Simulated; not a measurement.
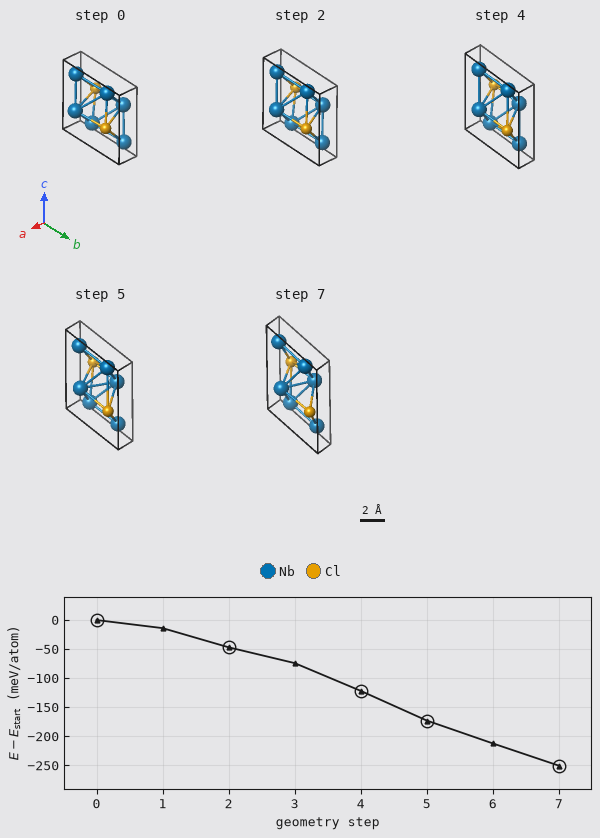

Frames of a relaxation of solid Nb3Cl (built on the Ni3Sn (D0_19)_194 type) (coarse preliminary run), marked on the history of the run. The picture is a ball-and-stick view of the cell of the calculation, seen slightly off an axis.

These are results of DFT PBE, scalar-relativistic, plane waves, PAW, not measurements.

Input file:
```yaml
crystal:
  lattice:
    - [0.0785677286, -0.0142425432, 4.8428975202]
    - [5.7423431424, 0.0164523997, 0.0952133601]
    - [-2.8569233751, 5.1349650279, -0.0625542939]
  atoms:
    - { symbol: Nb, position: [0.2349283361, 0.8316003081, 0.6862109523] }
    - { symbol: Nb, position: [0.7684100172, 0.1577536887, 0.8493281696] }
    - { symbol: Nb, position: [0.2618104342, 0.2920099693, 0.1466988515] }
    - { symbol: Nb, position: [0.7458328328, 0.1391870524, 0.3041840819] }
    - { symbol: Nb, position: [0.2467388005, 0.8522815631, 0.1596331802] }
    - { symbol: Nb, position: [0.7453153318, 0.7024783513, 0.8490251596] }
    - { symbol: Cl, position: [0.2482493396, 0.3457764411, 0.6772840819] }
    - { symbol: Cl, position: [0.7487149078, 0.6789126261, 0.3276355229] }
basis:
  ecutwfc: 420
kpoints:
  mp_grid: { grid: [6, 6, 6] }
hamiltonian:
  xc: pbe
scf:
  occupations: { method: gaussian, width: 0.1 }
output:
  forces: true
  stress: true
  eigenvalues: true
relax:
  adjacent_minimum: "off"
  f_tol: 0.015
  max_steps: 120
  cell: { stress_tol: 0.15 }
```

Command:
```bash
dft run input.yaml --threads 1 --pin off --max-ram 2560MiB --backend cpu --events-out ev --progress --plain --runs-dir out
```

Q: What happens along the run?

A: The run was cut off at its time limit before the relaxation converged, so the last structure is only a point on the way. The atom that moves furthest relative to the cell is Cl8 (0.83 Å roughly along [2 3 1]). Largest moves by element: Cl 0.83 Å, Nb 0.41 Å. The drawn cell changes as follows: a 4.844 → 4.620 Å (−4.6 %), b 5.743 → 5.833 Å (+1.6 %), c 5.877 → 7.074 Å (+20.4 %), α 118.9° → 128.6°, β 91.2° → 93.5°, γ 88.1° → 79.8°; the volume changes by +2.4 %. Among the contacts that change: Nb3–Cl8 3.095 → 4.280 Å, Nb1–Nb4 4.234 → 3.059 Å, Nb2–Nb5 4.256 → 3.158 Å, Nb6–Cl8 3.001 → 3.871 Å. New bonds form: Nb1–Nb4 (4.23 → 3.06 Å), Nb2–Nb5 (4.26 → 3.16 Å). Among the angles between lasting bonds that change: Nb2–Cl8–Nb5 91.0° → 131.8°, Nb1–Cl8–Nb4 93.0° → 131.5°, Nb3–Cl8–Nb5 145.3° → 111.7°. The space group stays P1 (No. 1). Over 7 geometry steps the energy falls by 250 meV per atom. Largest force component: 1.3 eV/Å at the start, 0.36 eV/Å at the end. Pressure: 6.37 GPa at the start and 1.19 GPa at the end. The run took 13 min on 1 thread of Intel(R) Xeon(R) Platinum 8259CL CPU @ 2.50GHz (Skylake/Cascade Lake), with other jobs on the host, peak memory 0.88 GiB. From step 0 to 2: Nb atoms move most (0.15 Å), volume +4.4 %, energy −46.9 meV per atom. From step 2 to 4: Cl8 moves most (0.23 Å), volume −2.6 %, energy −74.9 meV per atom. From step 4 to 5: Cl8 moves most (0.20 Å), volume +0.6 %, energy −51.0 meV per atom. From step 5 to 7: Cl8 moves most (0.37 Å), volume +0.2 %, energy −77.6 meV per atom.

```tsv
step	E − E(0), meV/atom	largest force component, eV/Å	pressure, GPa	volume, Å³/atom
0	0.00	1.2723	6.37	17.874
1	-13.88	0.7649	-6.27	19.421
2	-46.86	0.3120	-1.47	18.652
3	-74.01	0.3458	0.84	18.316
4	-121.74	0.5361	1.82	18.168
5	-172.75	0.6195	0.73	18.269
6	-212.07	0.5098	1.17	18.273
7	-250.32	0.3585	1.19	18.305
```
